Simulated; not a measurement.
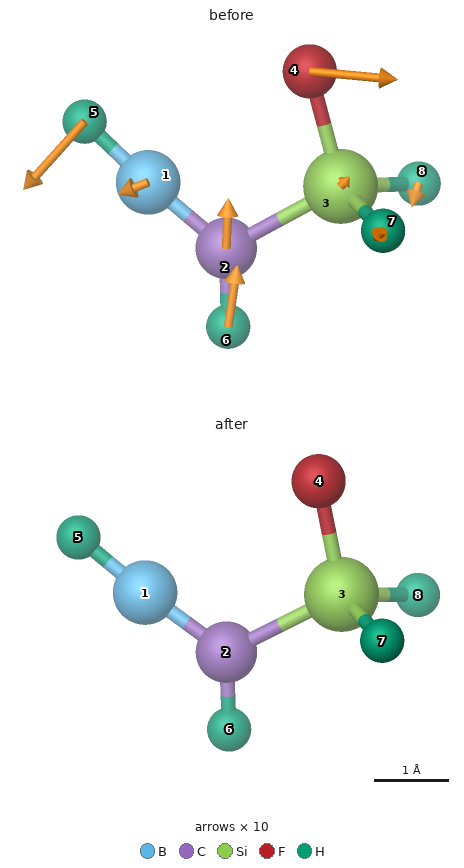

The structure of CH₄BFSi before (top) and after (bottom) a relaxation, at one scale. The orange arrows give the displacements, 10 times their true length.

A ball-and-stick model, seen at a tilt.



Method: RKS PBE0-D4/def2-TZVP. (force threshold 0.005 eV/Å; at most 200 steps)

Q: Summarise the run.

A: The largest move after the best rigid fit is that of H5, 0.13 Å. By element the largest moves are H 0.13 Å, F 0.12 Å, C 0.07 Å, B 0.05 Å, Si 0.02 Å. Near-neighbour distances that change, for instance: Si3–F4 1.653 → 1.607 Å, B1–H5 1.194 → 1.174 Å, C2–Si3 1.852 → 1.832 Å, Si3–H7 1.503 → 1.485 Å. Bond angles that change, for instance: B1–C2–Si3 110.3° → 116.0°, B1–C2–H6 130.2° → 126.6°, Si3–C2–H6 119.5° → 117.4°. After 8 geometry steps the energy has fallen by 1.46 kcal/mol. The largest force component goes from 0.97 to 0.0028 eV/Å. The run took 29 s on 2 threads of Arm Neoverse V1 (shared host).
